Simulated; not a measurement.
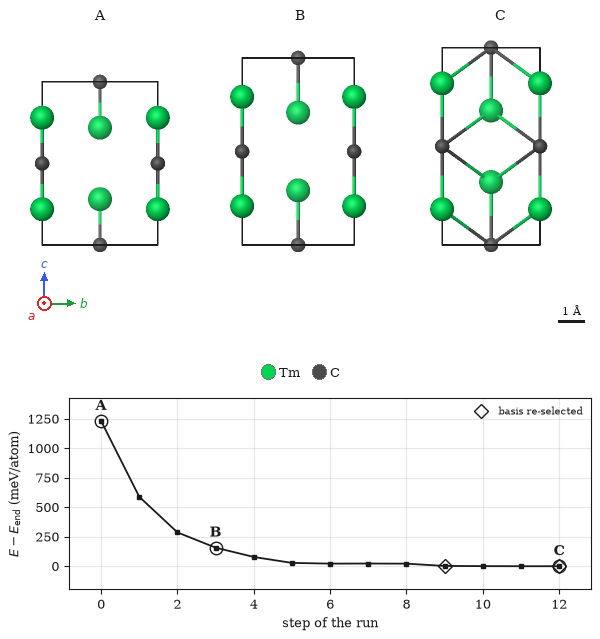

Frames of a relaxation of a crystal of Tm$_{2}$C (a generated structure, set up in I4/mmm) (coarse preliminary run), marked on the history of the run. The picture is a ball-and-stick view of the conventional cell (2 times the calculation's cell), seen along the a axis. Lengths and directions refer to the drawn axes.

These are results of DFT PBE, scalar-relativistic, plane waves, PAW; 4f electrons in the core of a trivalent norm-conserving potential, not measurements. Set-up: plane-wave cutoff 690 eV; k-point mesh 6 × 6 × 6; occupations gaussian; smearing width 0.1 eV; no spin polarisation; cell and atoms relaxed; force threshold 0.04 eV/Å; at most 70 steps.

What happens along the run?

Answer. The largest moves relative to the cell, 0.29 Å, are those of Tm atoms. C stays in place. The drawn cell changes as follows: a = b 4.487 → 3.795 Å (−15.4 %), c 6.321 → 7.652 Å (+21.0 %); the volume changes by −13.4 %. Some distances before and after: Tm–Tm 3.549 → 4.878 Å, C–Tm 1.774 → 2.439 Å, C–Tm 3.462 → 3.021 Å, Tm–Tm 3.196 → 2.883 Å. The space group stays I4/mmm (No. 139). The energy falls by 1232 meV per atom in 10 accepted moves (12 points after the start). Largest force component: 7.5 eV/Å at the start, 0.023 eV/Å at the end. Pressure: 31.38 GPa at the start and −0.12 GPa at the end. The SCF was repeated twice at an unchanged geometry on a basis and grid sized afresh for the cell, which shifted the energy by 19.3 meV per atom at most. Cost: 110 s on 1 thread of Intel(R) Xeon(R) Processor @ 2.50GHz (Skylake/Cascade Lake), on a shared host, peak memory 0.41 GiB. From step 0 to 3: Tm atoms move most (0.08 Å), volume +7.4 %, energy −1074 meV per atom. From step 3 to 12: Tm atoms move most (0.20 Å), volume −19.4 %, energy −157 meV per atom.

```json
{"step": "0", "E − E(0), meV/atom": "0.00", "largest force component, eV/Å": "7.4733", "pressure, GPa": "31.38", "volume, Å³/atom": "21.212", "note": ""}
{"step": "1", "E − E(0), meV/atom": "-643.10", "largest force component, eV/Å": "3.3296", "pressure, GPa": "16.58", "volume, Å³/atom": "22.465", "note": ""}
{"step": "2", "E − E(0), meV/atom": "-945.01", "largest force component, eV/Å": "0.8970", "pressure, GPa": "5.92", "volume, Å³/atom": "23.101", "note": ""}
{"step": "3", "E − E(0), meV/atom": "-1074.47", "largest force component, eV/Å": "1.0245", "pressure, GPa": "2.03", "volume, Å³/atom": "22.791", "note": ""}
{"step": "4", "E − E(0), meV/atom": "-1153.46", "largest force component, eV/Å": "0.5319", "pressure, GPa": "-0.59", "volume, Å³/atom": "21.241", "note": ""}
{"step": "5", "E − E(0), meV/atom": "-1203.84", "largest force component, eV/Å": "0.1920", "pressure, GPa": "-0.54", "volume, Å³/atom": "19.283", "note": ""}
{"step": "6", "E − E(0), meV/atom": "-1209.85", "largest force component, eV/Å": "0.0801", "pressure, GPa": "1.10", "volume, Å³/atom": "18.159", "note": ""}
{"step": "7", "E − E(0), meV/atom": "-1209.15", "largest force component, eV/Å": "0.1261", "pressure, GPa": "-0.87", "volume, Å³/atom": "18.628", "note": ""}
{"step": "8", "E − E(0), meV/atom": "-1210.17", "largest force component, eV/Å": "0.0131", "pressure, GPa": "0.00", "volume, Å³/atom": "18.511", "note": ""}
{"step": "9", "E − E(0), meV/atom": "-1229.51", "largest force component, eV/Å": "0.0106", "pressure, GPa": "0.86", "volume, Å³/atom": "18.511", "note": "same geometry, new basis"}
{"step": "10", "E − E(0), meV/atom": "-1231.17", "largest force component, eV/Å": "0.1061", "pressure, GPa": "-0.06", "volume, Å³/atom": "18.512", "note": ""}
{"step": "11", "E − E(0), meV/atom": "-1232.00", "largest force component, eV/Å": "0.0232", "pressure, GPa": "-0.10", "volume, Å³/atom": "18.366", "note": ""}
{"step": "12", "E − E(0), meV/atom": "-1231.80", "largest force component, eV/Å": "0.0234", "pressure, GPa": "-0.12", "volume, Å³/atom": "18.366", "note": "same geometry, new basis"}
```
